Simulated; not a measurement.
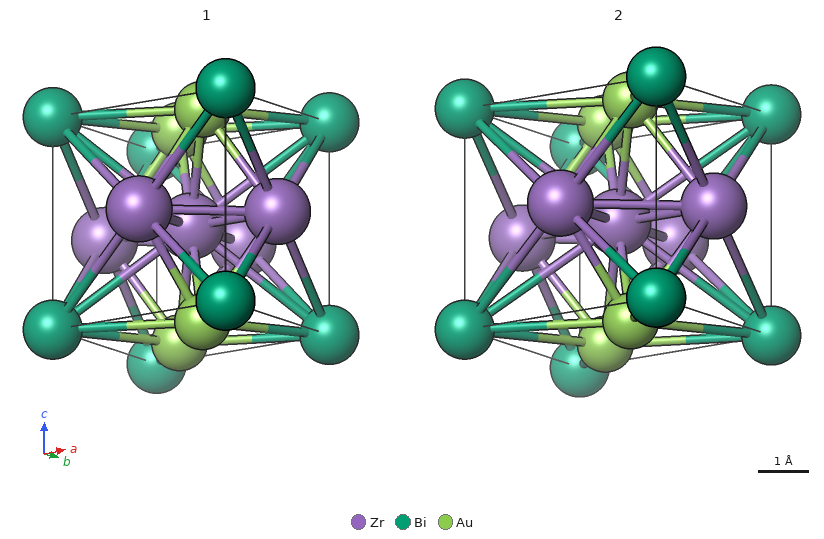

Two geometries of a crystal of Zr$_{3}$BiAu$_{2}$ (built on the LaAl3Pd2 type) (coarse preliminary run), drawn at one scale. One is the start of a relaxation, the other its converged end. A ball-and-stick model of the cell of the calculation, seen from a free direction.

All numbers below come from DFT PBE, scalar-relativistic, plane waves, PAW. Set-up: plane-wave cutoff 420 eV; k-point mesh 6 × 6 × 4; occupations gaussian; smearing width 0.1 eV; no spin polarisation; cell and atoms relaxed; force threshold 0.04 eV/Å; at most 70 steps.

### Which of the two is the end point?

Structure 2 is the relaxed one. Case: LaAl3Pd2 type (P6/mmm, No. 191). The energy falls by 2.647 eV per cell of the calculation in 5 accepted moves (6 points after the start). All forces vanish by symmetry, so only the cell relaxes. Pressure: 33.00 GPa at the start and 0.25 GPa at the end. The SCF was repeated once at an unchanged geometry on a basis and grid sized afresh for the cell, which shifted the energy by 19.2 meV per cell of the calculation at most. The atoms keep their places relative to the cell (all moves are under 0.005 Å). The drawn cell changes as follows: a = b 5.595 → 6.199 Å (+10.8 %), c 4.294 → 4.464 Å (+4.0 %); the volume changes by +27.6 %. Among the contacts that change: Au–Bi 3.231 → 3.579 Å, Zr–Zr 2.798 → 3.100 Å, Bi–Zr 3.526 → 3.820 Å, Au–Zr 2.687 → 2.861 Å. Bond angles that change, for instance: Zr–Au–Zr 106.1° → 102.6°, Zr–Au–Zr 62.8° → 65.6°. The space group stays P6/mmm (No. 191).

Time and hardware: the PBE cell relaxation behind this (6 atoms in its input) needed 69 s (wall time) on one thread of Arm Neoverse V1, with a peak memory of 0.49 GiB. The command was `dft run input.yaml --threads 1 --pin off --max-ram 2560MiB --backend cpu --events-out ev --progress --plain --runs-dir out`. The host was shared, and the program was a development build.
